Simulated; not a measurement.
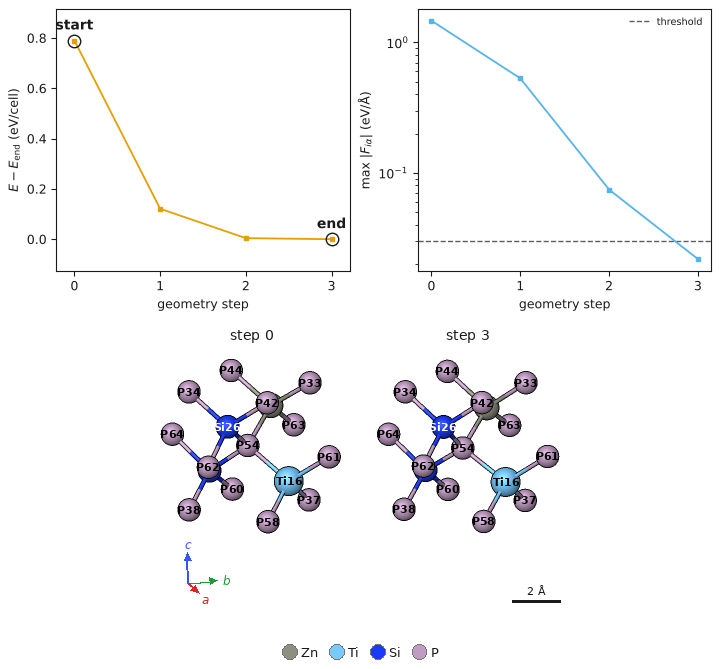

First and last geometry of a relaxation of a defect cell of composition Zn$_{14}$Ti$_{2}$Si$_{16}$P$_{32}$, with the history of the run. Style: ball-and-stick. Shown: the atoms within 4.2 Å of the atom that moves most (axes of the cell of the calculation), slightly off an axis.

Level of theory: DFT, PBEsol, PAW, plane waves. Settings: plane-wave cutoff 420 eV; k-point mesh 1 × 1 × 1; mesh shifted by (0.25, 0.25, 0.25); no spin polarisation; atoms relaxed in a fixed cell; force threshold 0.03 eV/Å; at most 80 steps.

**What do the curves and the structures tell?**

It converged. After 3 geometry steps the energy has fallen by 0.790 eV per cell of the calculation. The largest force component goes from 1.5 to 0.022 eV/Å. The atom that moves furthest is a P atom (0.12 Å roughly along [0 −1 −2]). By element the largest moves are P 0.12 Å, Si 0.10 Å, Zn 0.10 Å, Ti 0.06 Å. The cell stays as it was. Among the contacts that change: P–Si 2.312 → 2.250 Å, P–Si 2.195 → 2.254 Å, P–Ti 2.357 → 2.410 Å, P–Si 2.293 → 2.246 Å. Bond angles that change, for instance: Ti–P–Si 109.4° → 114.0°, P–Zn–P 113.6° → 109.5°, P–Si–P 110.4° → 106.6°.

Cost: the PBEsol relaxation behind this (64 atoms in its input) took 43 s (wall time) on 7 threads of Arm Neoverse V2. Command: `dft run in.yaml --threads 7 --pin off --max-ram 13300MiB --runs-dir r --events-out ev --progress --plain`. The host was shared with other jobs. The program was a development build.
